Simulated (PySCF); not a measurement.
## NMR shielding calculation of C6H9OSi (charge −1)

The run: NMR shielding calculation of C6H9OSi, charge −1. Method and program: GIAO BP86/pcSseg-1 NMR shielding, non-relativistic, gas phase (PySCF 2.14.0).

The geometry comes from this level: GFN2-xTB. Figures and captions count atoms from 1; the log counts them from 0 in places.

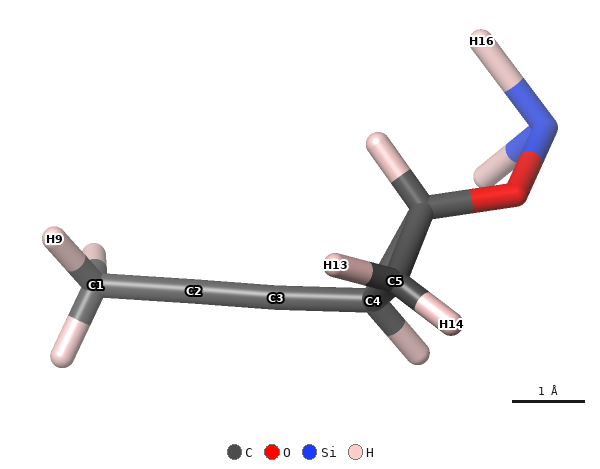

Fig. 1: The input geometry (stick view, seen at a tilt; atoms are numbered from 1 in the order of the input). Bond lengths as drawn: C–C 1.20 to 1.53 Å, C–H 1.08 to 1.10 Å, C–O 1.33 Å, H–Si 1.51 to 1.52 Å and O–Si 1.74 Å.

Summary

```csv
quantity,value
outcome,converged
total energy,−598.682543 hartree
HOMO,1.14 eV
LUMO,3.46 eV
"isotropic shielding, C",87.5 to 175.2 ppm
"isotropic shielding, O",280.4 ppm
"isotropic shielding, Si",319.4 ppm
"isotropic shielding, H",25.4 to 31.5 ppm
hardware,"1 CPU thread, shared host"
wall time,29 s
peak memory,0.7 GiB
```

The highest filled orbital lies above zero: either the extra electron isn't bound at this level, or the self-interaction error of the functional lifts the level.

The input
```
{"job": {"kind": "nmr", "xc": "BP86", "basis": "pcSseg-1", "pop": false}, "charge": -1, "multiplicity": 1}
C     -2.843381     1.555250     1.050466
C     -1.822019     0.850852     0.295969
C     -0.977302     0.280821    -0.342524
C      0.051209    -0.400324    -1.043929
C      0.198492    -1.902078    -0.884110
C      1.237714    -1.000328    -0.285222
O      2.462230    -0.942126    -0.800783
Si     3.544100     0.324915    -0.304393
H     -3.110843     0.984634     1.942189
H     -3.741967     1.695801     0.444141
H     -2.476151     2.535215     1.362254
H      0.286887     0.004998    -2.022411
H     -0.500437    -2.406046    -0.227988
H      0.466989    -2.462333    -1.769136
H      1.175056    -0.875817     0.802888
H      3.371654     0.226457     1.203170
H      2.670772     1.542140    -0.518015
```

The first line tells a small driver script what to run in PySCF; the rest is the geometry in Å.

Command:
```bash
OMP_NUM_THREADS=1 python <driver script> task.json out
```

Log
```
coarse grid: 14808 points
cycle   1  E = -598.4037509791  dE =  9.789e-01  |g| = 9.100e-01  |ddm| = 4.270e+00
cycle   2  E = -596.3664809876  dE =  2.037e+00  |g| = 2.779e+00  |ddm| = 1.436e+01
cycle   3  E = -598.5122342878  dE = -2.146e+00  |g| = 5.416e-01  |ddm| = 1.445e+01
cycle   4  E = -598.5742443369  dE = -6.201e-02  |g| = 3.320e-01  |ddm| = 1.079e+00
cycle   5  E = -598.5874925662  dE = -1.325e-02  |g| = 2.396e-01  |ddm| = 4.127e-01
cycle   6  E = -598.6003989960  dE = -1.291e-02  |g| = 5.204e-02  |ddm| = 2.637e-01
cycle   7  E = -598.6011329987  dE = -7.340e-04  |g| = 1.384e-02  |ddm| = 5.813e-02
cycle   8  E = -598.6011813730  dE = -4.837e-05  |g| = 2.555e-03  |ddm| = 1.814e-02
cycle   9  E = -598.6011827027  dE = -1.330e-06  |g| = 9.377e-04  |ddm| = 5.123e-03
final grid: 138736 points
cycle  10  E = -598.6825349688  dE = -5.664e-05  |g| = 6.311e-03  |ddm| = 8.474e-02
cycle  11  E = -598.6825146950  dE =  2.027e-05  |g| = 1.184e-02  |ddm| = 1.823e-02
cycle  12  E = -598.6825413713  dE = -2.668e-05  |g| = 2.321e-03  |ddm| = 1.468e-02
cycle  13  E = -598.6825424461  dE = -1.075e-06  |g| = 7.365e-04  |ddm| = 2.892e-03
cycle  14  E = -598.6825425080  dE = -6.190e-08  |g| = 4.368e-04  |ddm| = 9.327e-04
cycle  15  E = -598.6825425555  dE = -4.749e-08  |g| = 5.752e-05  |ddm| = 4.291e-04
cycle  16  E = -598.6825425562  dE = -7.392e-10  |g| = 2.045e-05  |ddm| = 1.015e-04
```

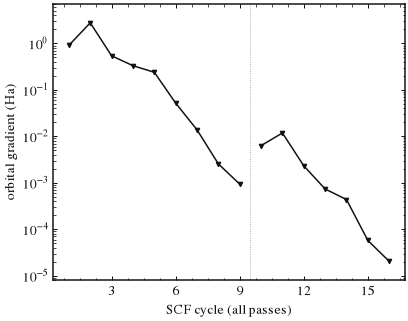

Fig. 2: Convergence of the self-consistent field: orbital gradient against the SCF cycle. The dotted line marks the change from a coarse to the final integration grid. The first 9 cycles use a coarse grid, the final grid takes over at cycle 10, and the field converges after 16 cycles in all.

```
converged SCF energy = -598.6825425562

GIAO shielding tensors (ppm)
atom      isotropic    diamagn.    paramagn.     s11        s22        s33       span
  0 C      175.195     254.385     -79.189    166.493    167.974    191.119     24.625
  1 C      116.787     267.990    -151.203     33.266     51.100    265.994    232.729
  2 C       87.501     256.079    -168.578    -10.417      2.897    270.022    280.439
  3 C      169.447     258.773     -89.326    132.661    156.267    219.413     86.751
  4 C      160.024     257.381     -97.357    140.651    148.350    191.071     50.420
  5 C      104.494     248.866    -144.372     63.809     69.227    180.446    116.637
  6 O      280.426     389.602    -109.177    199.469    291.435    350.373    150.903
  7 Si     319.352     877.475    -558.123     64.064    365.089    528.902    464.838
  8 H       29.842      30.524      -0.682     24.755     28.446     36.326     11.571
  9 H       29.778      27.420       2.358     24.431     28.217     36.685     12.255
 10 H       29.548      30.403      -0.855     24.235     28.300     36.111     11.877
 11 H       30.885      32.683      -1.798     24.872     29.822     37.961     13.089
 12 H       31.492      33.322      -1.831     26.531     29.262     38.683     12.152
 13 H       31.301      31.968      -0.667     26.674     28.840     38.390     11.716
 14 H       28.487      33.249      -4.762     24.411     28.995     32.054      7.643
 15 H       25.516      30.826      -5.310     20.341     25.421     30.786     10.445
 16 H       25.408      31.501      -6.093     19.669     26.119     30.435     10.766
```

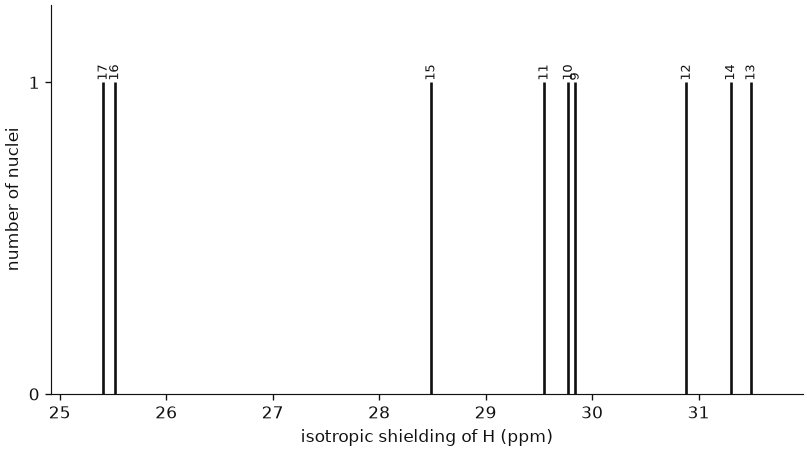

Fig. 3: Isotropic shieldings of the hydrogen nuclei in this fixed geometry, labelled by atom number; shielding grows to the right, so chemical shift grows to the left. The least shielded is H17 (25.4 ppm), the most shielded H13 (31.5 ppm).

Hardware used: one thread of Arm Neoverse V2. The machine was shared with other jobs.
